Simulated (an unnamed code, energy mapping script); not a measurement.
# CoTe in the NiAs structure: J from the energies of magnetic orders

How strongly do the moments of CoTe in the NiAs structure couple under PBE0? The plan is to run several orders and fit a Heisenberg model.

Method: PBE0; plane waves, collinear spin, no spin–orbit coupling, in the unnamed code.

**1. Set-up**

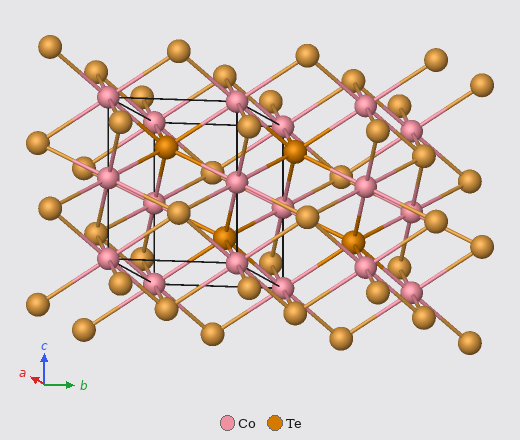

Start, viewed from a free direction; cobalt pink, tellurium orange. 1×2×1 cells are drawn. Some periodic images of atoms are drawn too.

Structure file:

```cif
data_structure
_symmetry_space_group_name_H-M 'P 1'
_symmetry_Int_Tables_number 1
_cell_length_a 4.1611
_cell_length_b 4.1611
_cell_length_c 5.2714
_cell_angle_alpha 90.000
_cell_angle_beta 90.000
_cell_angle_gamma 120.000
_cell_volume 79.04
loop_
_atom_site_label
_atom_site_type_symbol
_atom_site_fract_x
_atom_site_fract_y
_atom_site_fract_z
_atom_site_occupancy
Co1 Co 0.00000 0.00000 0.00000 1
Co2 Co 0.00000 0.00000 0.50000 1
Te3 Te 0.33333 0.66667 0.25000 1
Te4 Te 0.66667 0.33333 0.75000 1
```

This cell was built for the study (NiAs prototype, lattice guessed from radii), not taken from an experiment; the compound need not form in this structure.

The cell was relaxed beforehand in the unnamed code under PBE with U = 2.8 eV on Co d, ortho-atomic projectors, from parallel moments.

Exact exchange localises the open shell without a U to choose, and it is dear.

**2. Order 1: parallel, cell A of 4 atoms**

The parallel order is the zero of energy for this cell and mesh.

The input, input.yaml:

```yaml
crystal:
  lattice:
    - [4.161063523, 0.0, 0.0]
    - [-2.080531761, 3.603586718, 0.0]
    - [0.0, 0.0, 5.271396551]
  atoms:
    - { symbol: Co, position: [0.0, 0.0, 0.0], spin: 3.0 }
    - { symbol: Co, position: [0.0, 0.0, 0.5], spin: 3.0 }
    - { symbol: Te, position: [0.333333333, 0.666666667, 0.25] }
    - { symbol: Te, position: [0.666666667, 0.333333333, 0.75] }
magnetization:
  spin_polarized: true
kpoints:
  mp_grid: { grid: [5, 5, 3] }
hamiltonian:
  xc: pbe0
scf:
  occupations: { method: fermi_dirac, width: 0.05 }
output:
  eigenvalues: true
```

On the command line:

```sh
$ dft run input.yaml --threads 4 --pin off --max-ram 8192MiB --backend cpu --events-out ev --progress --plain --runs-dir out
```

Numbers of over 12 decimals in the logs are rounded to 6 here.

The program printed:

```text
Engine: dft, aarch64-unknown-linux-gnu
Pseudopotentials: kind: paw
Pseudopotential: Co, paw, valence charge 17, recommended cutoff 420 eV (normal), Co.paw
Pseudopotential: Te, paw, valence charge 16, recommended cutoff 420 eV (normal), Te.paw
Functional definition: PBE0
  parameter a = 0.25
  parameter kappa = 0.804
  parameter beta = 0.066725
  exchange = (1 - a)*pbe_x(kappa = kappa, mu = beta*pi^2/3) + a*exact_x
  correlation = pbe_c(beta = beta)
Crystal: 4 atoms, lattice volume = 79.043 Å³
Basis set: ecut = 420 eV, 1535 PW (Γ)
Bands: 44, of which v1, the nominal top of the filled ones, is band 33 counted from 1 (32 counted from 0)
Symmetry: 24 space group operations
Space group: P63/mmc (ITA 194), of the structure as read, at distance tolerance 4.3e-5 Å
Magnetic group: BNS 194.263 (UNI 1493), of the structure as read, at distance tolerance 4.3e-5 Å
k-points: 10 of 75
Non-local potential: Co, projectors of the file, l = 0: 3, l = 1: 2, l = 2: 3, l = 3: 1
Non-local potential: Te, projectors of the file, l = 0: 2, l = 1: 2, l = 2: 2, l = 3: 2
PAW form: soft (Blöchl's): semilocal exchange-correlation on the pseudo side does not see the compensation charge
PAW frozen core: Co, regenerated for the run's functional, and the local potential with it (the file was generated under x = pbe(κ = 0.804, μ = 0.219515), c = pbe(β = 0.066725))
PAW frozen core: Te, regenerated for the run's functional, and the local potential with it (the file was generated under x = pbe(κ = 0.804, μ = 0.219515), c = pbe(β = 0.066725))
PAW one-centre angular grid: Co, 590 points (default); XC on 64 Gauss nodes
PAW one-centre angular grid: Te, 590 points (default); XC on 64 Gauss nodes
Initial density: superposition of atomic densities (chi_scale 0.1, normalization cell)
Starting moments: Σ|m| = 6 μB on 2 of 4 sites
Initial wavefunctions: pseudopotential atomic-orbital guess
Functional: x = pbe(κ = 0.804, μ = 0.219515), c = pbe(β = 0.066725), warm-up for x = 0.75 pbe(κ = 0.804, μ = 0.219515) + 0.25 exact, c = pbe(β = 0.066725)
iter 1 solved again at ethr=4.74e-2 eV; its pass at ethr=1.00e-1 eV (dr2=3.13e1 eV) is discarded
SCF iter   1: F=—  HF=-24214.011239 eV  |F-HF|=—  |Δ(HF+E_count)|=         —  Δρ=2.29e-1 (↑4.63e-2 ↓2.29e-1)  dr2=3.14e1  dr2_m=1.28e1  M=1.719 μB ∫|m|=1.995 μB  β_m=0.30  ethr=4.74e-2  ⟨swp⟩=2.1  Hψ=4329  notcnv=0
preconditioner: auto → Kerker (q_TF=auto, 2.648 Å⁻¹)  [metal: Δε(μ)=0.035 eV  Ē_g=9.636 eV  σ=0.050 eV  W_gap=0.17  n_scr=22 (ndim 8)  ℏωp=22.9 eV  f_vac=0.000  D(μ)=2.80/eV (n_scr^D=22)]
spin=Collinear: Kerker preconditioning applied to the charge; magnetization (m = ρ↑ − ρ↓) channel mixes plain (no charge-response kernel on spin).
SCF iter   2: F=—  HF=-24212.373161 eV  |F-HF|=—  |Δ(HF+E_count)|=    1.64e0  Δρ=8.52e-2 (↑8.52e-2 ↓2.98e-2)  dr2=3.15e0  dr2_m=1.20e0  M=3.357 μB ∫|m|=3.452 μB  β_m=0.30  ethr=4.74e-2  ⟨swp⟩=3.1  Hψ=1861  notcnv=0
SCF iter   3: F=—  HF=-24212.034234 eV  |F-HF|=—  |Δ(HF+E_count)|=   3.39e-1  Δρ=5.83e-2 (↑5.04e-2 ↓5.83e-2)  dr2=1.46e0  dr2_m=1.98e0  M=2.556 μB ∫|m|=2.800 μB  β_m=0.30  ethr=4.78e-3  ⟨swp⟩=3.5  Hψ=2034  notcnv=0  defer=4
SCF iter   4: F=—  HF=-24212.031108 eV  |F-HF|=—  |Δ(HF+E_count)|=   3.13e-3  Δρ=3.10e-2 (↑3.10e-2 ↓1.49e-2)  dr2=1.68e0  dr2_m=1.08e-1  M=3.434 μB ∫|m|=3.506 μB  β_m=1.00  ethr=2.21e-3  ⟨swp⟩=4.5  Hψ=2312  notcnv=0
iter 5 solved again at ethr=8.60e-5 eV; its pass at ethr=2.21e-3 eV (dr2=5.67e-2 eV) is discarded
SCF iter   5: F=—  HF=-24211.932344 eV  |F-HF|=—  |Δ(HF+E_count)|=   9.88e-2  Δρ=1.87e-2 (↑1.87e-2 ↓1.27e-2)  dr2=5.05e-2  dr2_m=1.71e-1  M=2.935 μB ∫|m|=3.124 μB  β_m=0.30  ethr=8.60e-5  ⟨swp⟩=4.1  Hψ=3638  notcnv=0  defer=5
eigensolver tolerance schedule: the retry pair's looser diagonalisation over-reported the residual by 0.12 of it (diagonalisation noise at 0.13 of the residual, at the tolerance the schedule requests for it); recorded, not acted on — ethr = c·dr2/N_el stays at c = 1.0e-1
SCF iter   6: F=—  HF=-24211.948250 eV  |F-HF|=—  |Δ(HF+E_count)|=   1.59e-2  Δρ=1.65e-2 (↑1.31e-2 ↓1.65e-2)  dr2=7.63e-3  dr2_m=1.58e-1  M=2.821 μB ∫|m|=3.022 μB  β_m=0.30  ethr=7.66e-5  ⟨swp⟩=3.1  Hψ=1950  notcnv=0  defer=4
Mixer restart at iter 6: flushing history
spin-set hold released at iteration 6 (site moments contracting): the magnetisation degrees of freedom join the quasi-Newton model from the next iteration; the mixer history was flushed
SCF iter   7: F=—  HF=-24211.972353 eV  |F-HF|=—  |Δ(HF+E_count)|=   2.41e-2  Δρ=1.72e-2 (↑1.11e-2 ↓1.72e-2)  dr2=2.52e-2  dr2_m=1.44e-1  M=2.727 μB ∫|m|=2.932 μB  β_m=0.54  ethr=1.16e-5  ⟨swp⟩=3.2  Hψ=1850  notcnv=0
[...]
SCF 1 converged in 36 iterations: F = -24212.031883 eV  dr2 = 1.07e-11
  greatest PAW one-centre occupation: 1.002 electrons in one spin orbital (limit 2), on the Co atom at site 0 (counted from 0), in its partial waves of l = 1
Initial density: handed on by an earlier stage of this run
Starting moments: Σ|m| = 6 μB on 2 of 4 sites; this step starts from the density that it was given
Initial wavefunctions: those handed on with the density
Functional: x = 0.75 pbe(κ = 0.804, μ = 0.219515) + 0.25 exact, c = pbe(β = 0.066725)
Frozen-core exchange: fock
[...]
SCF 7 converged in 5 iterations: F = -24216.610489 eV  dr2 = 3.00e-8
hybrid outer 6: dexx = +2.153e-3 eV, tail = 1.74e-2 eV, magnetization grown 1.0093 times (not accepted), Δε = 7.14e-2 eV (about 1.02e-1 eV left of the loop's levels)
Frozen-core exchange: fock
[...]
preconditioner: auto → none  [insulator: Δε(μ)=0.340 eV  Ē_g=11.661 eV  σ=0.050 eV  W_gap=0.52  n_scr=22 (ndim 8)  ℏωp=22.9 eV  f_vac=0.017  D(μ)=0.44/eV (n_scr^D=0)]
[...]
SCF 8 converged in 14 iterations: F = -24216.617617 eV  dr2 = 8.20e-8
hybrid outer 7: dexx = +1.278e-2 eV, tail = inf eV, magnetization grown 1.0189 times (not accepted), Δε = 2.99e-1 eV (about 5.59e-1 eV left of the loop's levels)
Frozen-core exchange: fock
[...]
preconditioner: auto → none  [insulator: Δε(μ)=0.328 eV  Ē_g=11.671 eV  σ=0.050 eV  W_gap=0.51  n_scr=22 (ndim 8)  ℏωp=22.9 eV  f_vac=0.017  D(μ)=0.43/eV (n_scr^D=0)]
[...]
SCF 9 stopped early in 5 iterations: F = -24216.621091 eV  dr2 = 2.13e-5
hybrid outer 8: dexx = +8.478e-4 eV, tail = inf eV, Δε = 1.68e-1 eV (about 2.79e-1 eV left of the loop's levels)
Frozen-core exchange: fock
[...]
preconditioner: auto → none  [insulator: Δε(μ)=0.309 eV  Ē_g=11.684 eV  σ=0.050 eV  W_gap=0.51  n_scr=22 (ndim 8)  ℏωp=22.9 eV  f_vac=0.017  D(μ)=0.43/eV (n_scr^D=0)]
[...]
Mixer restart at iter 6: flushing history
SCF iter   7: F=—  HF=-24216.621194 eV  |F-HF|=—  |Δ(HF+E_count)|=   5.91e-6  Δρ=5.20e-5 (↑1.15e-5 ↓5.20e-5)  dr2=1.98e-6  dr2_m=6.16e-7  M=2.536 μB ∫|m|=4.222 μB  β_m=0.72  ethr=8.48e-12  ⟨swp⟩=5.5  Hψ=2793  notcnv=0
SCF iter   8: F=—  HF=-24216.621196 eV  |F-HF|=—  |Δ(HF+E_count)|=   2.66e-6  Δρ=3.96e-5 (↑8.14e-6 ↓3.96e-5)  dr2=1.19e-6  dr2_m=3.91e-7  M=2.536 μB ∫|m|=4.222 μB  β_m=0.44  ethr=8.48e-12  ⟨swp⟩=5.2  Hψ=2700  notcnv=0  defer=1
SCF iter   9: F=—  HF=-24216.621199 eV  |F-HF|=—  |Δ(HF+E_count)|=   3.11e-6  Δρ=2.33e-5 (↑7.71e-6 ↓2.33e-5)  dr2=4.82e-7  dr2_m=1.37e-7  M=2.536 μB ∫|m|=4.222 μB  β_m=0.76  ethr=8.48e-12  ⟨swp⟩=5.6  Hψ=3011  notcnv=0
SCF iter  10: F=—  HF=-24216.621202 eV  |F-HF|=—  |Δ(HF+E_count)|=   2.07e-6  Δρ=2.32e-5 (↑2.32e-5 ↓1.32e-5)  dr2=7.46e-7  dr2_m=2.79e-8  M=2.536 μB ∫|m|=4.222 μB  β_m=0.57  ethr=8.48e-12  ⟨swp⟩=5.7  Hψ=3195  notcnv=0
SCF iter  11: F=—  HF=-24216.621201 eV  |F-HF|=—  |Δ(HF+E_count)|=   5.70e-8  Δρ=5.22e-6 (↑3.20e-6 ↓5.22e-6)  dr2=6.12e-9  dr2_m=1.27e-8  M=2.536 μB ∫|m|=4.222 μB  β_m=0.78  ethr=8.48e-12  ⟨swp⟩=5.0  Hψ=2702  notcnv=0  defer=1
SCF iter  12: F=—  HF=-24216.621201 eV  |F-HF|=—  |Δ(HF+E_count)|=   1.88e-8  Δρ=1.73e-6 (↑1.62e-6 ↓1.73e-6)  dr2=5.80e-10  dr2_m=1.99e-9  M=2.536 μB ∫|m|=4.222 μB  β_m=0.89  ethr=3.53e-12  ⟨swp⟩=4.7  Hψ=2405  notcnv=0  defer=1
SCF iter  13: F=-24216.621201 eV  HF=-24216.621201 eV  |F-HF|=1.24e-10  |Δ(HF+E_count)|=   2.57e-9  Δρ=3.12e-7 (↑3.12e-7 ↓1.87e-7)  dr2=1.14e-10  dr2_m=2.20e-11  M=2.536 μB ∫|m|=4.222 μB  ethr=2.50e-12 (applied; sched 1.00e-12)  ⟨swp⟩=4.1  Hψ=2338  notcnv=0
SCF 10 converged in 13 iterations: F = -24216.621201 eV  dr2 = 1.14e-10
hybrid outer 9: dexx = +1.849e-4 eV, tail = 2.83e-5 eV, magnetization grown 1.0065 times (not accepted), Δε = 1.53e-2 eV (about 3.52e-3 eV left of the loop's levels)
Frozen-core exchange: fock
SCF iter   1: F=—  HF=-24216.621201 eV  |F-HF|=—  |Δ(HF+E_count)|=         —  Δρ=1.93e-6 (↑1.37e-6 ↓1.93e-6)  dr2=4.61e-9  dr2_m=1.28e-9  M=2.536 μB ∫|m|=4.222 μB  β_m=0.30  ethr=2.19e-9  ⟨swp⟩=3.4  Hψ=2044  notcnv=0
preconditioner: auto → none  [insulator: Δε(μ)=0.311 eV  Ē_g=11.685 eV  σ=0.050 eV  W_gap=0.52  n_scr=22 (ndim 8)  ℏωp=22.9 eV  f_vac=0.017  D(μ)=0.44/eV (n_scr^D=0)]
SCF iter   2: F=-24216.621201 eV  HF=-24216.621201 eV  |F-HF|=5.68e-10  |Δ(HF+E_count)|=   7.63e-9  Δρ=2.36e-6 (↑7.74e-7 ↓2.36e-6)  dr2=2.35e-9  dr2_m=1.54e-9  M=2.536 μB ∫|m|=4.222 μB  ethr=3.37e-12  ⟨swp⟩=4.2  Hψ=2245  notcnv=0  defer=1
SCF 11 converged in 2 iterations: F = -24216.621201 eV  dr2 = 2.35e-9
hybrid outer 10: dexx = +9.122e-9 eV, tail = 5.64e-8 eV, Δε = 3.07e-4 eV (about 2.06e-4 eV left of the loop's levels)
this state was not tested for a lower state beside it, because the functional holds exact exchange (a hybrid, or Hartree-Fock), whose exchange loop this test does not read (fock_operator); the stability check (scf.self_checks: high) cannot read this state: a pseudopotential is PAW: the check reads norm-conserving sets alone
hybrid SCF converged: 10 outer / 76 inner (+36 warm-up), last move |dexx| = 9.12e-9 eV, tail = 5.64e-8 eV
Magnetization: 2.5356 μB (34.2678 up, 31.7322 down)
Absolute magnetization: 4.2242 μB (∫|ρ↑−ρ↓|, with the PAW one-centre terms)
Spin contamination: 0.6854 ħ² per cell (⟨S²⟩ above its minimum at these occupations)
Per-site moments (μB) at R_I (Å): [(1.678601, 1.087226), (1.678601, 1.087226), (-0.239300, 1.130296), (-0.239300, 1.130296)]
Free energy (F): -24216.621201 eV
Frozen-core exchange: fock
Harris-Foulkes:  -24216.621201 eV  (|F-HF|=5.68e-10)
Internal energy: -24216.617815 eV  (E = F + TS)
E sigma→0 (E₀):  -24216.619508 eV
Entropy (-TS):   -0.003385 eV (-0.846 meV/atom)
Fermi energy:    12.952675 eV
--- Per-component energies (eV) ---
  E_band       = -1242.210649
  E_kinetic    = 1263.955971
  E_local      = -9235.459267  (includes V_loc(G=0)·N_el)
  E_nonlocal   = 317.143604
  E_hartree    = 4502.121182
  E_xc         = -433.368766
  E_vxc        = -472.671475  (∫ρ·V_xc dr)
  E_exx        = -288.601998  (= α·E_x^exact, valence–valence)
  E_paw        = -12222.210248  (= ΣΔE_a)
  E_vpaw       = -1542.217526  (= ΣTr[D̂ρ^β])
  E_aug_tail   = -0.000179  (compensation charges beyond the density's cutoff)
  E_ewald      = -8119.428855
  E_core_change = -0.769260  (= ΣΔE_core)
  E_smearing   = -0.003385  (= −TS)
  E_closure    = -0.000000  (closes the sum)
  Σ components = -24216.621201   (vs F -24216.621201, Δ=3.64e-12)
--- Band table (eV; the first three rows and the last of 20) ---
  k-point 0 ↑: bands = [... 29 lower, 9.7403, 11.4259, 11.7822, 11.7822, 14.0629, 14.0629, 15.5141, 15.9232, ... 7 higher]
  k-point 1 ↑: bands = [... 29 lower, 9.4580, 10.8754, 12.5689, 12.6076, 12.6076, 13.8735, 13.8735, 17.1102, ... 7 higher]
  k-point 2 ↑: bands = [... 29 lower, 9.7703, 9.9301, 10.7595, 11.2460, 12.3493, 14.7553, 15.0231, 17.4795, ... 7 higher]
  k-point 9 ↓: bands = [... 29 lower, 11.0705, 11.1238, 11.8724, 16.3587, 16.4430, 17.3903, 17.6540, 18.9840, ... 7 higher]
```

It took 75 s on 4 threads of Arm Neoverse V1, shared host; peak memory 1.4 GiB.

The column dr2 measures how far the density is from self-consistency, as an energy; F and HF (Harris–Foulkes) agree once it is small.

Spin moment in the sphere by atom:

```csv
atom,spin moment in the sphere (μB)
Co1,1.68
Co2,1.68
Te3,-0.24
Te4,-0.24
```

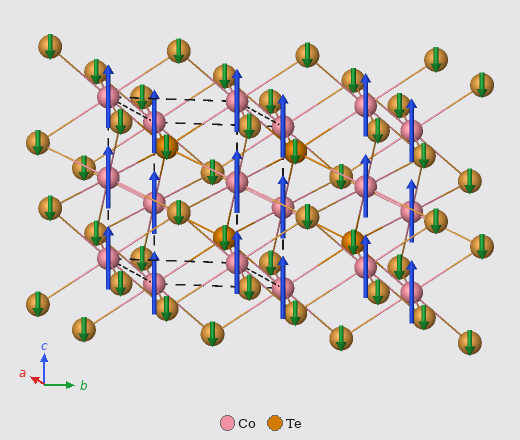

Spin moment in the sphere as arrows, the longest 1.68 μB. Up and down stand for the sign. Arrows give size and sign along the axis of quantisation, drawn up and down the page. Each arrow also spans its atom, so small moments look longer than they are. The two directions have two colours. 1×2×1 cells are drawn. Some periodic images of atoms are drawn too.

The run ends ferromagnetic.

**3. Run 2 (compensated +−; cell A, 4 atoms)**

This order reverses 2 of the 2 neighbours at 2.64 Å and 0 of the 6 neighbours at 4.16 Å, counted for an average magnetic atom.

Changes to input.yaml since step 2:

```diff
@@ -7,3 +7,3 @@
     - { symbol: Co, position: [0.0, 0.0, 0.0], spin: 3.0 }
-    - { symbol: Co, position: [0.0, 0.0, 0.5], spin: 3.0 }
+    - { symbol: Co, position: [0.0, 0.0, 0.5], spin: -3.0 }
     - { symbol: Te, position: [0.333333333, 0.666666667, 0.25] }
```

The program printed:

```text
[...]
Crystal: 4 atoms, lattice volume = 79.043 Å³
Basis set: ecut = 420 eV, 1535 PW (Γ)
Bands: 44, of which v1, the nominal top of the filled ones, is band 33 counted from 1 (32 counted from 0)
Symmetry: 12 space group operations
[...]
k-points: 12 of 75
[...]
Starting moments: Σ|m| = 6 μB on 2 of 4 sites
Starting magnetic order: altermagnet, g-wave, bulk spin-momentum locking; spin-degenerate planes through Γ normal to [0 0 1], [1 -1 0], [1 2 0], [2 1 0] of the run's lattice
[...]
SCF iter  64: F=-24212.033691 eV  HF=-24212.033691 eV  |F-HF|=3.27e-11  |Δ(HF+E_count)|=  3.06e-10  Δρ=2.76e-7 (↑1.87e-7 ↓2.76e-7)  dr2=5.13e-11  dr2_m=2.21e-11  M=-0.000 μB ∫|m|=1.998 μB  ethr=2.07e-12 (applied; sched 1.24e-12)  ⟨swp⟩=4.1  Hψ=2668  notcnv=0
SCF 1 converged in 64 iterations: F = -24212.033691 eV  dr2 = 5.13e-11
[...]
Frozen-core exchange: fock
[...]
SCF 2 converged in 12 iterations: F = -24214.684576 eV  dr2 = 3.67e-8
[...]
hybrid outer 1: dexx = +4.837e-1 eV, tail = 9.92e-1 eV
Frozen-core exchange: fock
[...]
SCF 3 converged in 11 iterations: F = -24215.480863 eV  dr2 = 5.34e-8
[...]
Frozen-core exchange: fock
[...]
SCF 4 converged in 9 iterations: F = -24215.862483 eV  dr2 = 2.20e-8
[...]
Frozen-core exchange: fock
[...]
SCF 5 converged in 7 iterations: F = -24215.989395 eV  dr2 = 2.67e-8
[...]
Frozen-core exchange: fock
[...]
SCF 6 converged in 7 iterations: F = -24216.023712 eV  dr2 = 3.63e-8
[...]
Frozen-core exchange: fock
[...]
SCF 7 converged in 7 iterations: F = -24216.065080 eV  dr2 = 1.70e-8
[...]
Frozen-core exchange: fock
[...]
SCF 8 converged in 6 iterations: F = -24216.131554 eV  dr2 = 5.33e-8
[...]
Frozen-core exchange: fock
[...]
SCF 9 stopped early in 6 iterations: F = -24216.150217 eV  dr2 = 2.65e-4
[...]
Frozen-core exchange: fock
[...]
SCF 10 stopped early in 28 iterations: F = -24216.153491 eV  dr2 = 3.61e-7
[...]
Frozen-core exchange: fock
[...]
SCF 11 converged in 6 iterations: F = -24216.153513 eV  dr2 = 3.24e-8
[...]
at 2 of the mixer's solves, all of them in the SCFs whose states led to this one, it left a direction of its history that read negative out of its fit and stepped the other way along it
[...]
Magnetization: -0.0268 μB (32.9866 up, 33.0134 down)
Absolute magnetization: 4.1029 μB (∫|ρ↑−ρ↓|, with the PAW one-centre terms)
[...]
Per-site moments (μB) at R_I (Å): [(1.825957, 1.087226), (-1.832944, 1.087226), (-0.00615545, 1.130296), (-0.00615545, 1.130296)]
Free energy (F): -24216.153513 eV
Frozen-core exchange: fock
[...]
Internal energy: -24216.152712 eV  (E = F + TS)
E sigma→0 (E₀):  -24216.153112 eV
Entropy (-TS):   -0.000801 eV (-0.200 meV/atom)
Fermi energy:    12.805561 eV
[...]
--- Band table (eV; the first three rows and the last of 24) ---
  k-point 0 ↑: bands = [... 29 lower, 11.5278, 11.8154, 11.8154, 13.4181, 15.2345, 15.9552, 17.0470, 17.0470, ... 7 higher]
  k-point 1 ↑: bands = [... 29 lower, 11.0219, 11.7848, 12.5163, 12.5163, 13.0442, 17.2368, 17.3397, 17.3397, ... 7 higher]
  k-point 2 ↑: bands = [... 29 lower, 10.9870, 11.2155, 12.1099, 13.0818, 14.5097, 16.6035, 17.3675, 17.7263, ... 7 higher]
  k-point 11 ↓: bands = [... 29 lower, 10.8312, 10.9711, 11.0340, 12.1137, 13.5014, 16.9679, 17.3897, 18.7045, ... 7 higher]
```

Run time: 1.8 min. Hardware: 4 threads; peak memory 1.5 GiB.

Spin moment in the sphere by atom:

```csv
atom,spin moment in the sphere (μB)
Co1,1.83
Co2,-1.83
Te3,-0.01
Te4,-0.01
```

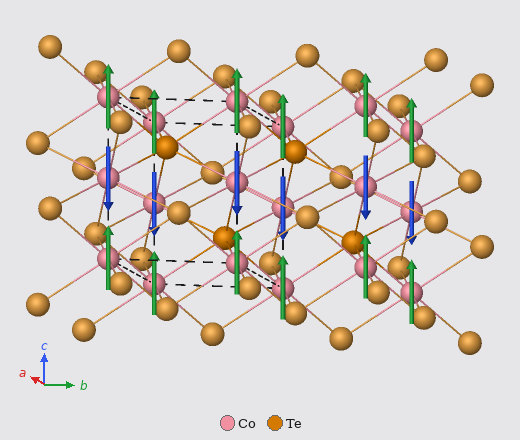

Spin moment in the sphere as arrows, the longest 1.83 μB. Up and down stand for the sign. Arrows give size and sign along the axis of quantisation, drawn up and down the page. The two directions have two colours. 1×2×1 cells are drawn. Some periodic images of atoms are drawn too.

The run ends antiferromagnetic, 233.20 meV a magnetic atom above the parallel order of its cell.

(Part 1 of 2 ends here.)

[Logs and program files are shortened in this print: banners, set-up blocks, solver, clock and traceback lines can be left out without a mark of their own.]

[Logs are printed without paths, hosts, clocks, repeated set-up lines and the standing remarks that a program may print on its own settings, such as how far it seeks lower states.]

[Hosts, paths, dates, database ids (printed as entryN), source tags and the programs' standing remarks are cut or masked in the printed files.]

[Where a cell is said to come from a database of computed structures, the database is the Materials Project.]
